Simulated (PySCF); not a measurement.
**C2H3LaN (charge +3): density, localisation and related maps**

Input

```
mol = gto.M(atom='''
La     0.00001     0.00000    -0.60938
N     -0.00003    -0.00000     1.68050
C     -0.00004    -0.00000     2.86455
C     -0.00007    -0.00000     4.26993
H     -1.04764     0.00001     4.64899
H      0.52371    -0.90722     4.64902
H      0.52372     0.90722     4.64902''',
    basis={'La': 'def2-SVP', 'N': 'def2-SVP', 'C': 'def2-SVP', 'H': 'def2-SVP'},
    ecp={'La': 'def2-SVP'},
    charge=3, spin=0)
mf = dft.RKS(mol, xc='PBE0')
mf.grids.atom_grid = (75, 302)  # f atoms: at least (60, 302), unpruned
mf = mf.density_fit()  # La def2-universal-JKFIT, N def2-universal-JKFIT, C def2-universal-JKFIT, H def2-universal-JKFIT
mf.conv_tol = 1e-09; mf.max_cycle = 55
mf.kernel(dm0)
```

Command:

```sh
OMP_NUM_THREADS=2 python run.py
```

Core potentials replace the inner electrons of La.

Theory: PySCF 2.14.0, RKS PBE0, La def2-SVP with ECP46, N def2-SVP, C def2-SVP, H def2-SVP; non-relativistic Hamiltonian with scalar-relativistic core potentials where named; density fitting.

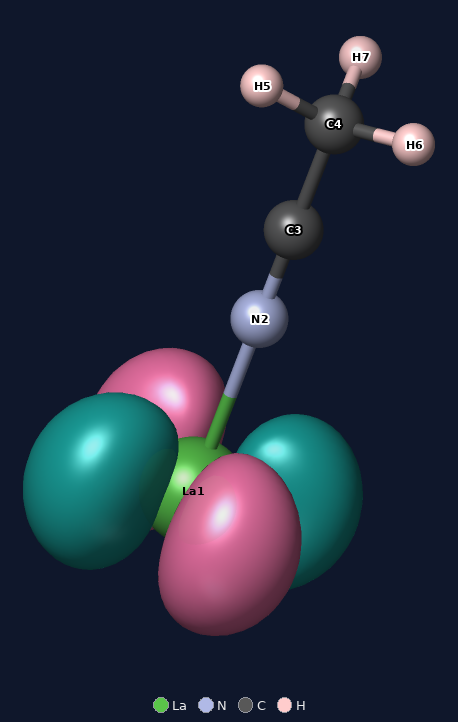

Figure 1. The LUMO at ±0.15 Å⁻³ᐟ² (teal and pink are the two phases), seen at an oblique angle.

Q: Where does this orbital lie, and at what energy?

A: By Hirshfeld shares it lies mainly on La1 (about 100 %). Its energy is −18.11 eV.

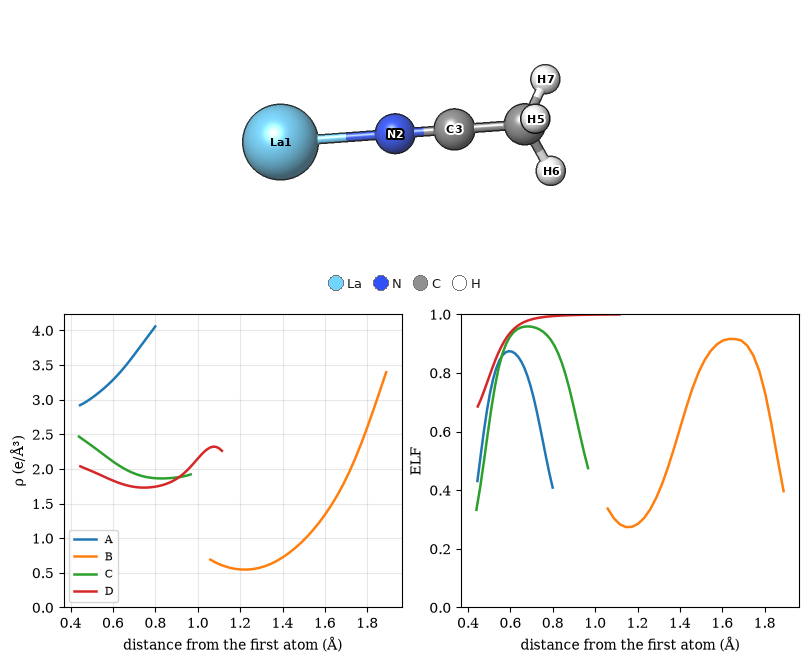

Figure 2. Electron density and electron localisation function along straight lines between neighbouring atoms. The curves leave out the atomic cores. The structure is drawn too.

Q: Which curve belongs to which contact (C–C, C–H, C–N and La–N)? The first atom named is at distance zero.

A: Curve A: C–N (1.18 Å): ρ at the midpoint is about 3.3 e/Å³; the ELF peaks at about 0.85 between the atoms (a short, multiple covalent bond). Curve B: La–N (2.29 Å): ρ at the midpoint is about 0.58 e/Å³; the ELF peaks at about 0.90 in the valence shell of N, 0.7 Å from its nucleus, and drops to about 0.25 between the two atoms (an ionic contact with no shared pair). Curve C: C–C (1.41 Å): ρ is about 1.9 e/Å³ halfway; the ELF peaks at about 0.95 between the atoms; a covalent bond. Curve D: C–H (1.11 Å): the density is about 1.9 e/Å³ at the midpoint; the ELF climbs to about 1 towards the hydrogen, as it does in any bond to H (a covalent bond by its length).

Time and hardware: the PySCF run behind this (7 atoms in its input) took 9.3 s on 2 threads of Arm Neoverse V2. The host was shared with other jobs.
